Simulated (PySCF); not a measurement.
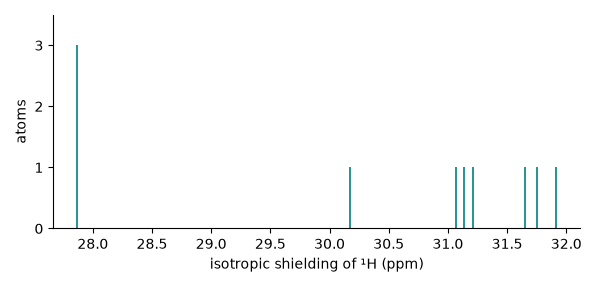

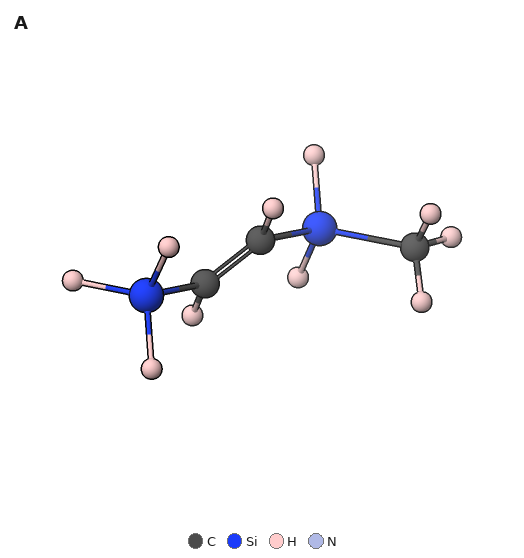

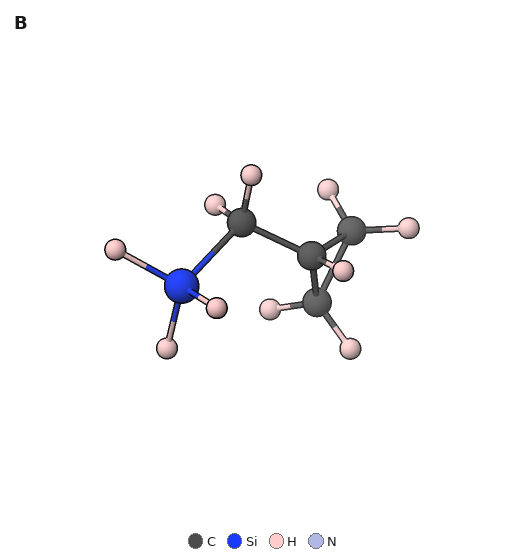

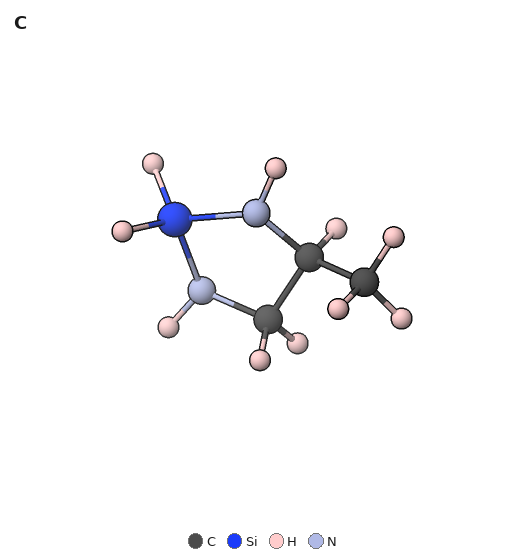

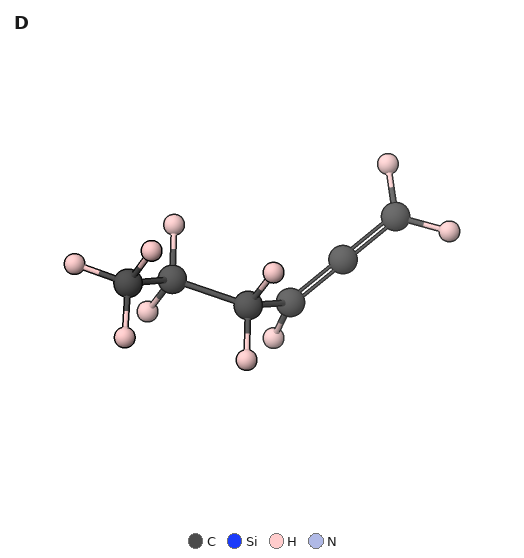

The sticks are computed shieldings of one of the molecules, for one fixed geometry (GFN2-xTB) with near-equal lines merged to their mean. Low shielding means a high chemical shift. Method: GIAO PBE0/pcSseg-1 NMR shielding, non-relativistic, gas phase (PySCF 2.14.0).

Question: Which molecule gives this pattern?

Answer: B, `[SiH3]CC1CC1`. Its 10 H atoms give lines at 27.87 (3 atoms), 30.17, 31.07, 31.14, 31.21, 31.66, 31.76, 31.91 ppm.

The geometry is semi-empirical. Around Si such bond lengths and angles can be off by a tenth of an ångström or more and by several degrees, and values that hang on the shape move with them.

Timing: 4 timed runs behind this (PBE0/pcSseg-1 NMR shielding; inputs of 15 to 16 atoms) needed 14 to 18 s of wall time each, on one thread of Arm Neoverse V1 or Arm Neoverse V2. The hosts were shared with other jobs.
